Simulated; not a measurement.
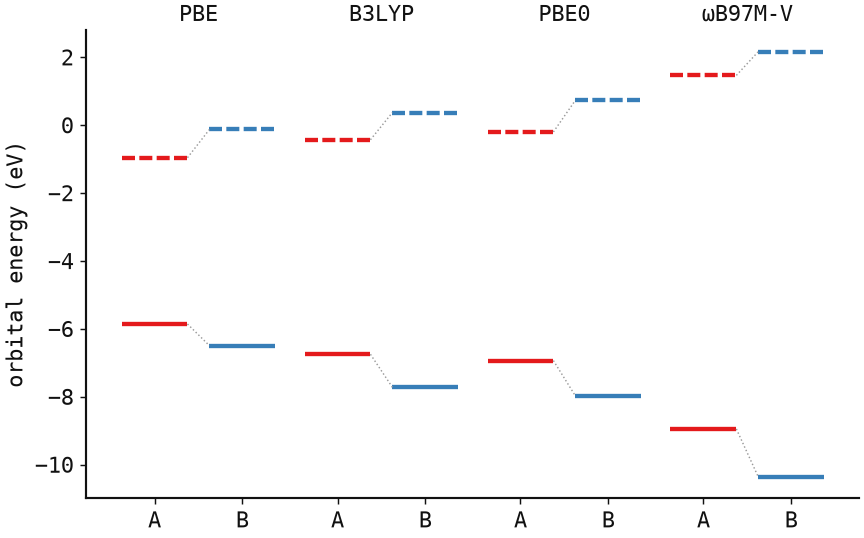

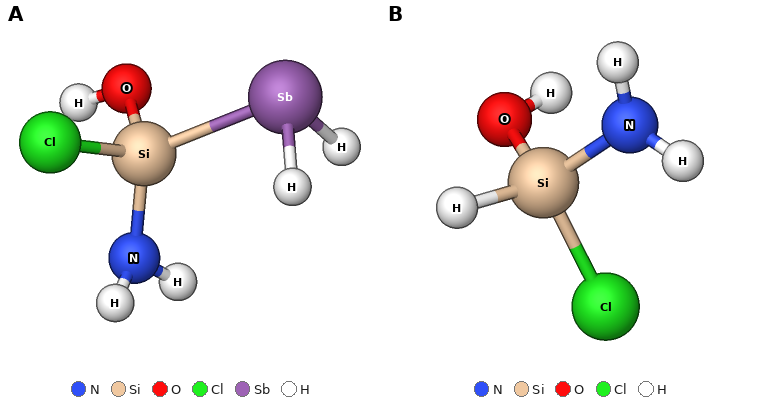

One change: A, SiSbNH₅OCl (SMILES N[Si@@](O)(Cl)[SbH2]), becomes B, SiNH₄OCl (SMILES N[Si@@H](O)Cl). SbH₂ on Si is replaced by H. HOMO (solid) and LUMO (dashed) computed in def2-TZVPP at PBE0-D4/def2-TZVP geometries, both minima by their frequencies, gas phase. Empty levels above zero depend strongly on the basis.

**What does the change do to HOMO and LUMO?**

PBE: the HOMO falls by 0.64 eV, the LUMO rises by 0.83 eV, and the separation goes from 4.90 to 6.37 eV. B3LYP: the HOMO falls by 0.97 eV, the LUMO rises by 0.80 eV, and the separation goes from 6.32 to 8.09 eV. PBE0: the HOMO falls by 1.04 eV, the LUMO rises by 0.93 eV, and the separation goes from 6.74 to 8.71 eV. ωB97M-V: the HOMO falls by 1.42 eV, the LUMO rises by 0.70 eV, and the separation goes from 10.42 to 12.53 eV.

**Do the functionals agree on the effect?**

They agree on the direction for both levels; the HOMO shift lies between −1.42 and −0.64 eV and the LUMO shift between 0.70 and 0.93 eV, while the separations themselves differ by up to 6.2 eV between functionals.

Caveats: core potentials past krypton; spin-orbit coupling is left out, and with Sb it can shift these values.
